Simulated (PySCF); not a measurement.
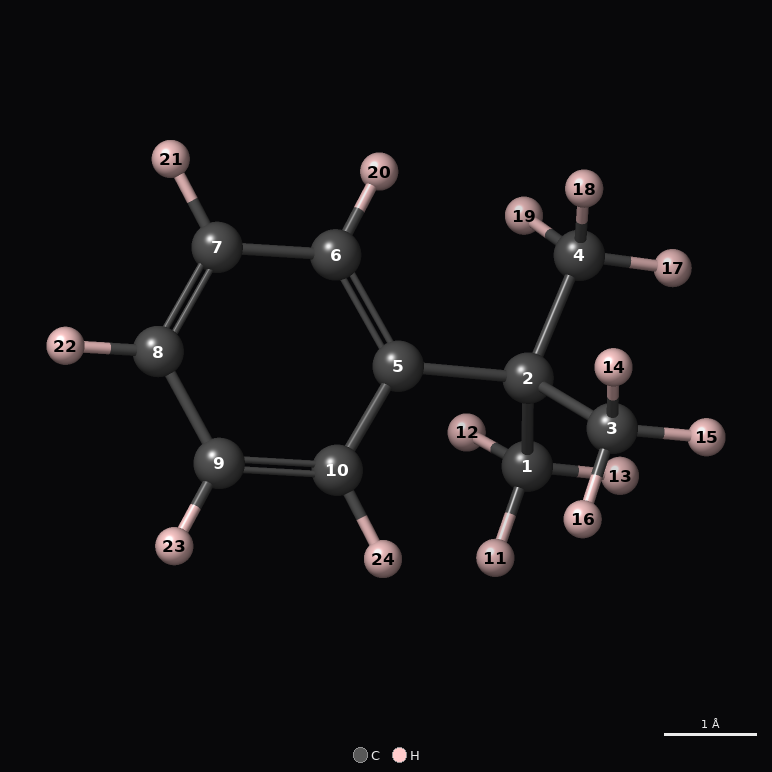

The computed structure is the end point of a PBE0-D3(BJ)/def2-SVP optimisation. No frequency run is at hand to confirm it as a minimum.

Estimate the angles C1–C2–C3, C2–C1–H12, C2–C5–C6, C2–C5–C10, C4–C2–C5, C5–C6–C7, C5–C6–H20, C6–C7–H21, C7–C6–H20, C7–C8–C9, C8–C9–H23, C9–C10–H24.

```csv
angle,degrees
C1–C2–C3,109.6
C2–C1–H12,110.9
C2–C5–C6,122.8
C2–C5–C10,119.7
C4–C2–C5,112.1
C5–C6–C7,121.3
C5–C6–H20,120.1
C6–C7–H21,119.5
C7–C6–H20,118.6
C7–C8–C9,119.1
C8–C9–H23,120.1
C9–C10–H24,118.8
```

Timing: the PBE0-D3(BJ)/def2-SVP geometry optimisation behind this (24 atoms in its input) took 2 min of wall time on one thread (processor not recorded).
